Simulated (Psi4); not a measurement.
**Run report: GePH5O, interaction calculation (part 1 of 3)**

The run: interaction calculation of GePH5O, SMILES [O]=[GeH2].P. Method and program: SAPT(DFT)/aug-cc-pVDZ, RHF (Psi4 1.11).

The geometry comes from this level: GFN2-xTB.

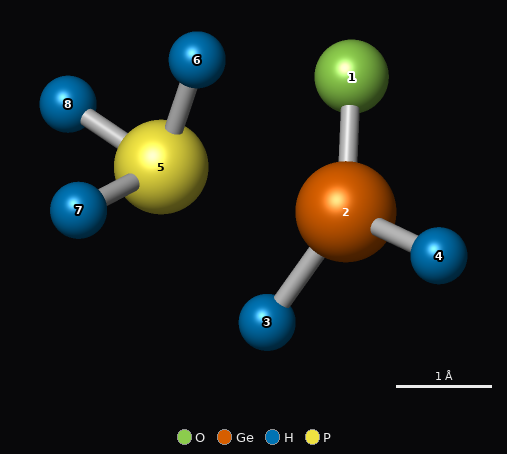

**Figure 1.** The structure as given in the input (ball-and-stick view, seen at a tilt; atoms are numbered from 1 in the order of the input). Sticks mark near contacts. Bond lengths as drawn: Ge–H 1.52 Å, Ge–O 1.58 Å and H–P 1.38 to 1.39 Å.

**Input file (job.dat)**
```
memory 1.6 GB

molecule dimer {
  0 1
  O     -1.473110     0.222300     1.851200
  Ge    -1.068200     1.056190     0.567870
  H     -1.851600     1.032890    -0.738170
  H     -0.055770     2.193600     0.580980
  --
  0 1
  P      0.830640    -0.651020    -0.566680
  H      1.759300    -0.956900     0.412880
  H      1.656390    -1.016470    -1.618310
  H      0.202360    -1.880590    -0.489770
  symmetry c1
  no_reorient
  no_com
}

set {
  basis                 aug-cc-pVDZ
  scf_type              df
  freeze_core           true
  sapt_dft_functional   b3lyp
  sapt_dft_grac_shift_a 0.136
  sapt_dft_grac_shift_b 0.1
  df_basis_scf          def2-universal-jkfit
}

e_tot, wfn = energy("sapt(dft)", return_wfn=True)
```

Command:
```bash
psi4 -i job.dat -o job.out -n 1
```

**The program's output**
```
Psi4 1.11 release

         ---------------------------------------------------------
                            SAPT(DFT) Procedure

         ---------------------------------------------------------

Warning! The default value of SAPT_DFT_EXCH_DISP_SCALE_SCHEME has changed from DISP to FIXED. Please be careful comparing results with earlier versions.

  ==> Algorithm <==

   SAPT DFT Functional            B3LYP
   Monomer A GRAC Shift        0.136000
   Monomer B GRAC Shift        0.100000
   Delta HF                        True
   JK Algorithm                      DF

   Required computations:
     HF   (Dimer)
     HF   (Monomer A)
     HF   (Monomer B)
     DFT  (Monomer A)
     DFT  (Monomer B)

   => Loading Basis Set <=

    Name: AUG-CC-PVDZ
    Role: ORBITAL
    Keyword: BASIS

         ---------------------------------------------------------
                         SAPT(DFT): delta HF Dimer
         ---------------------------------------------------------
                                   SCF
                              RHF Reference
                        1 Threads,   1525 MiB Core
         ---------------------------------------------------------

  ==> Geometry <==

    Molecular point group: c1
    Full point group: C1

    Geometry (in Angstrom), charge = 0, multiplicity = 1:

       Center              X                  Y                   Z               Mass
    ------------   -----------------  -----------------  -----------------  -----------------
         O           -1.473110000000     0.222300000000     1.851200000000    15.994914619570
         GE          -1.068200000000     1.056190000000     0.567870000000    73.921177761000
         H           -1.851600000000     1.032890000000    -0.738170000000     1.007825032230
         H           -0.055770000000     2.193600000000     0.580980000000     1.007825032230
         P            0.830640000000    -0.651020000000    -0.566680000000    30.973761998420
         H            1.759300000000    -0.956900000000     0.412880000000     1.007825032230
         H            1.656390000000    -1.016470000000    -1.618310000000     1.007825032230
         H            0.202360000000    -1.880590000000    -0.489770000000     1.007825032230

  Running in c1 symmetry.

  Rotational constants: A =      0.41989  B =      0.05347  C =      0.04887 [cm^-1]
  Rotational constants: A =  12587.97764  B =   1602.93454  C =   1465.12126 [MHz]
  Nuclear repulsion =  261.443296882537595

  Charge       = 0
  Multiplicity = 1
  Electrons    = 60
  Nalpha       = 30
  Nbeta        = 30

  ==> Algorithm <==

  SCF Algorithm Type is DF.
  DIIS enabled.
  MOM disabled.
  Fractional occupation disabled.
  Guess Type is SAD.
  Energy threshold   = 1.00e-08
  Density threshold  = 1.00e-08
  Integral threshold = 1.00e-12

  ==> Primary Basis <==

  Basis Set: AUG-CC-PVDZ
    Blend: AUG-CC-PVDZ
    Number of shells: 59
    Number of basis functions: 131
    Number of Cartesian functions: 138
    Spherical Harmonics?: true
    Max angular momentum: 2

   => Loading Basis Set <=

    Name: DEF2-UNIVERSAL-JKFIT
    Role: JKFIT
    Keyword: DF_BASIS_SCF

  ==> Integral Setup <==

  DFHelper Memory: AOs need 0.078 GiB; user supplied 1.118 GiB.
  SCF_SUBTYPE=INCORE selected. In-core MEM_DF algorithm will be used.
  Using in-core AOs.

  ==> MemDFJK: Density-Fitted J/K Matrices <==

    J tasked:                   Yes
    K tasked:                   Yes
    wK tasked:                   No
    Memory [MiB]:              1144
    Algorithm:                 Core
    Schwarz Cutoff:           1E-12
    Mask sparsity (%):       0.3613
    Fitting Condition:        1E-10

   => Auxiliary Basis Set <=

  Basis Set: DEF2-UNIVERSAL-JKFIT
    Blend: DEF2-UNIVERSAL-JKFIT
    Number of shells: 153
    Number of basis functions: 561
    Number of Cartesian functions: 719
    Spherical Harmonics?: true
    Max angular momentum: 5

  Minimum eigenvalue in the overlap matrix is 1.9329596327E-04.
  Reciprocal condition number of the overlap matrix is 2.1323786684E-05.
    Using symmetric orthogonalization.

  ==> Pre-Iterations <==

  SCF Guess: Superposition of Atomic Densities via on-the-fly atomic UHF (no occupation information).

   -------------------------
    Irrep   Nso     Nmo
   -------------------------
     A        131     131
   -------------------------
    Total     131     131
   -------------------------

  ==> Iterations <==

                           Total Energy        Delta E     RMS |[F,P]|

   @DF-RHF iter SAD: -2489.25560026408630   -2.48926e+03   0.00000e+00
   @DF-RHF iter   1: -2493.03166851659944   -3.77607e+00   9.32979e-03 ADIIS/DIIS
   @DF-RHF iter   2: -2493.64899310983674   -6.17325e-01   4.28858e-03 ADIIS/DIIS
   @DF-RHF iter   3: -2493.76977838035282   -1.20785e-01   1.37894e-03 ADIIS/DIIS
   @DF-RHF iter   4: -2493.78316968552144   -1.33913e-02   3.84320e-04 ADIIS/DIIS
   @DF-RHF iter   5: -2493.78509042375754   -1.92074e-03   5.95494e-05 DIIS
   @DF-RHF iter   6: -2493.78519042729113   -1.00004e-04   1.37470e-05 DIIS
   @DF-RHF iter   7: -2493.78519671879758   -6.29151e-06   4.16900e-06 DIIS
   @DF-RHF iter   8: -2493.78519724488433   -5.26087e-07   1.64704e-06 DIIS
   @DF-RHF iter   9: -2493.78519734966312   -1.04779e-07   4.88304e-07 DIIS
   @DF-RHF iter  10: -2493.78519736032376   -1.06606e-08   1.16303e-07 DIIS
   @DF-RHF iter  11: -2493.78519736083126   -5.07498e-10   4.13859e-08 DIIS
   @DF-RHF iter  12: -2493.78519736090402   -7.27596e-11   1.08380e-08 DIIS
   @DF-RHF iter  13: -2493.78519736090357    4.54747e-13   2.64973e-09 DIIS
  Energy and wave function converged.

  ==> Post-Iterations <==

    Orbital Energies [Eh]
    ---------------------

    Doubly Occupied:

       1A   -405.299140     2A    -79.992820     3A    -52.201271
       4A    -46.292018     5A    -46.289385     6A    -46.287946
       7A    -20.487997     8A     -7.537107     9A     -7.227399
      10A     -5.431408    11A     -5.431395    12A     -5.430129
      13A     -5.206397    14A     -5.200080    15A     -5.199900
      16A     -1.679470    17A     -1.671703    18A     -1.669968
      19A     -1.668632    20A     -1.668171    21A     -1.200214
      22A     -0.911770    23A     -0.694994    24A     -0.570145
      25A     -0.567272    26A     -0.516085    27A     -0.475511
      28A     -0.464818    29A     -0.397830    30A     -0.396425

    Virtual:

      31A      0.025061    32A      0.038013    33A      0.054465
      34A      0.058295    35A      0.061213    36A      0.075986
      37A      0.077121    38A      0.084481    39A      0.093506
      40A      0.108887    41A      0.117223    42A      0.144162
      43A      0.149808    44A      0.164789    45A      0.166902
      46A      0.173235    47A      0.190403    48A      0.209115
      49A      0.218270    50A      0.244732    51A      0.264478
      52A      0.266557    53A      0.289985    54A      0.313850
      55A      0.321093    56A      0.333893    57A      0.341733
      58A      0.355930    59A      0.367684    60A      0.375314
      61A      0.388791    62A      0.396317    63A      0.419744
      64A      0.445309    65A      0.459727    66A      0.464422
      67A      0.468512    68A      0.479554    69A      0.496870
      70A      0.500707    71A      0.517253    72A      0.531592
      73A      0.545012    74A      0.566637    75A      0.574975
      76A      0.607221    77A      0.634249    78A      0.642442
      79A      0.683342    80A      0.720327    81A      0.763733
      82A      0.770566    83A      0.783345    84A      0.828150
      85A      0.854532    86A      0.874661    87A      0.898291
      88A      0.935475    89A      0.938192    90A      0.971286
      91A      0.987093    92A      1.002413    93A      1.014658
      94A      1.032148    95A      1.064264    96A      1.127962
      97A      1.176304    98A      1.179778    99A      1.230981
     100A      1.274292   101A      1.296570   102A      1.303374
     103A      1.318945   104A      1.345822   105A      1.417712
     106A      1.454847   107A      1.519767   108A      1.663863
     109A      1.680307   110A      1.751386   111A      1.815084
     112A      1.838367   113A      1.867863   114A      1.957119
     115A      1.961983   116A      2.009710   117A      2.018851
     118A      2.034586   119A      2.082266   120A      2.117254
     121A      2.187881   122A      2.359040   123A      2.370000
     124A      2.402792   125A      2.436709   126A      2.955425
     127A      3.726215   128A      3.741843   129A      3.797834
     130A      3.800495   131A      3.810533

    Final Occupation by Irrep:
              A
    DOCC [    30 ]
    NA   [    30 ]
    NB   [    30 ]

  @DF-RHF Final Energy: -2493.78519736090357

   => Energetics <=

    Nuclear Repulsion Energy =            261.4432968825375951
    One-Electron Energy =               -3994.3221864324914350
    Two-Electron Energy =                1239.0936921890504436
    Total Energy =                      -2493.7851973609031120

Computation Completed

Properties will be evaluated at   0.000000,   0.000000,   0.000000 [a0]

Properties computed using the SCF density matrix

 Multipole Moments:

 ------------------------------------------------------------------------------------
     Multipole            Electronic (a.u.)      Nuclear  (a.u.)        Total (a.u.)
 ------------------------------------------------------------------------------------

 L = 1.  Multiply by 2.5417464519 to convert [e a0] to [Debye]
 Dipole X            :         61.3542690          -60.0876216            1.2666474
 Dipole Y            :        -47.4528950           47.5903147            0.1374197
 Dipole Z            :        -44.6386882           42.7623290           -1.8763591
 Magnitude           :                                                    2.2680396

 ------------------------------------------------------------------------------------

	total time  =          4 seconds =       0.07 minutes

   => Loading Basis Set <=

    Name: AUG-CC-PVDZ
    Role: ORBITAL
    Keyword: BASIS

         ---------------------------------------------------------
                       SAPT(DFT): delta HF Monomer A
         ---------------------------------------------------------
                                   SCF
                              RHF Reference
                        1 Threads,   1525 MiB Core
         ---------------------------------------------------------

  ==> Geometry <==

    Molecular point group: c1
    Full point group: C1

    Geometry (in Angstrom), charge = 0, multiplicity = 1:

       Center              X                  Y                   Z               Mass
    ------------   -----------------  -----------------  -----------------  -----------------
         O           -1.473110000000     0.222300000000     1.851200000000    15.994914619570
         GE          -1.068200000000     1.056190000000     0.567870000000    73.921177761000
         H           -1.851600000000     1.032890000000    -0.738170000000     1.007825032230
         H           -0.055770000000     2.193600000000     0.580980000000     1.007825032230
      Gh(P)           0.830640000000    -0.651020000000    -0.566680000000    30.973761998420
      Gh(H)           1.759300000000    -0.956900000000     0.412880000000     1.007825032230
      Gh(H)           1.656390000000    -1.016470000000    -1.618310000000     1.007825032230
      Gh(H)           0.202360000000    -1.880590000000    -0.489770000000     1.007825032230

  Running in c1 symmetry.

  Rotational constants: A =      0.41989  B =      0.05347  C =      0.04887 [cm^-1]
  Rotational constants: A =  12587.97764  B =   1602.93454  C =   1465.12126 [MHz]
  Nuclear repulsion =  111.109824321238577

  Charge       = 0
  Multiplicity = 1
  Electrons    = 42
  Nalpha       = 21
  Nbeta        = 21

   => Loading Basis Set <=

    Name: DEF2-UNIVERSAL-JKFIT
    Role: JKFIT
    Keyword: DF_BASIS_SCF

  Using user-supplied JK object.

Re-using passed JK object instead of rebuilding
  ==> Integral Setup <==

  Minimum eigenvalue in the overlap matrix is 1.9329596327E-04.
  Reciprocal condition number of the overlap matrix is 2.1323786684E-05.
    Using symmetric orthogonalization.

  ==> Iterations <==

                           Total Energy        Delta E     RMS |[F,P]|
```

The Psi4 run behind this (8 atoms in its input) took 74 s (wall time) on one thread of AMD EPYC 7B13 (Zen 3). The host was shared with other jobs.
